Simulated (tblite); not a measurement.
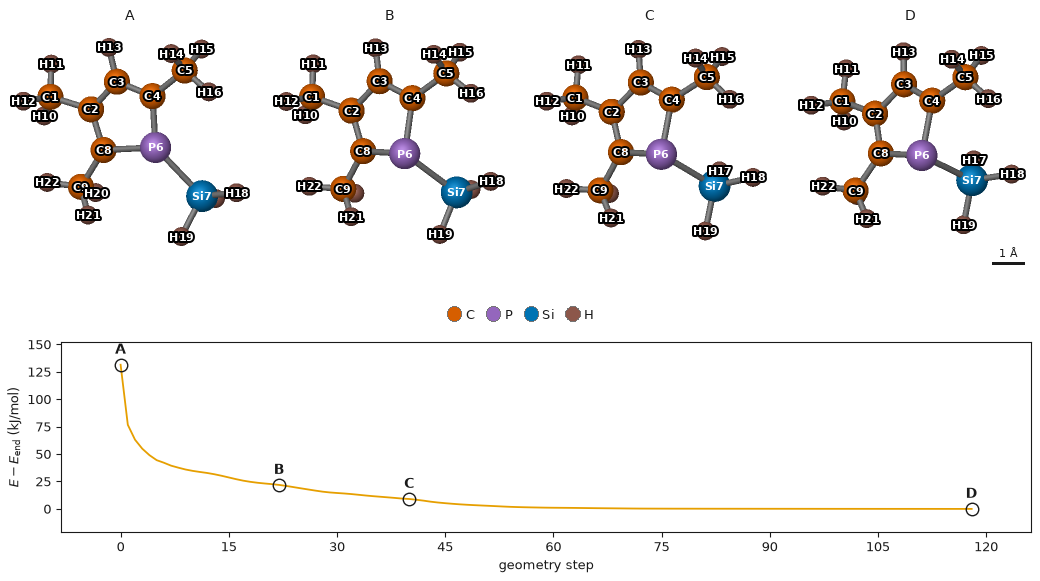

Frames of a relaxation of C$_{7}$H$_{13}$PSi, marked on the history of the run. Style: ball-and-stick. Shown at a tilt.

Computed with GFN2-xTB geometry optimisation, gas phase (tblite 0.8.0). 

> Describe the path.

H17 moves most after the best rigid fit: 1.44 Å. By element the largest moves are H 1.44 Å, P 0.83 Å, Si 0.68 Å, C 0.58 Å. Near-neighbour distances that change, for instance: C4–P6 1.655 → 1.804 Å, P6–C8 1.903 → 1.802 Å, C2–C3 1.352 → 1.433 Å, P6–Si7 2.187 → 2.240 Å. Among the angles between lasting bonds that change: C4–P6–Si7 140.0° → 97.2°, Si7–P6–C8 118.8° → 97.1°, C2–C8–P6 103.2° → 111.1°. Among other motions, torsion angles change about C8–C9 by about 35°, C4–C5 by about 20°. The energy falls by 131.5 kJ/mol in 118 geometry steps. From step 0 to 22: P6 moves most (0.55 Å), energy −109.6 kJ/mol. From step 22 to 40: H17 moves most (0.70 Å), energy −12.8 kJ/mol. From step 40 to 118: H19 moves most (0.52 Å), energy −9.05 kJ/mol.

```csv
step,"E − E(0), kJ/mol"
0,0.00
1,-54.80
2,-68.40
3,-76.55
4,-82.49
5,-87.03
6,-89.38
7,-92.05
8,-93.88
9,-95.55
10,-96.82
16,-104.36
21,-108.92
27,-114.81
33,-118.62
38,-121.47
44,-125.67
50,-128.38
55,-129.82
61,-130.49
67,-130.90
73,-131.23
78,-131.30
84,-131.34
90,-131.38
95,-131.41
101,-131.44
107,-131.46
112,-131.48
118,-131.50
```

Timing: the GFN2-xTB geometry optimisation behind this (22 atoms in its input) took 2 s of wall time on one thread of Arm Neoverse N1, with a peak memory of 0.18 GiB. The host was shared, so the time is rough.
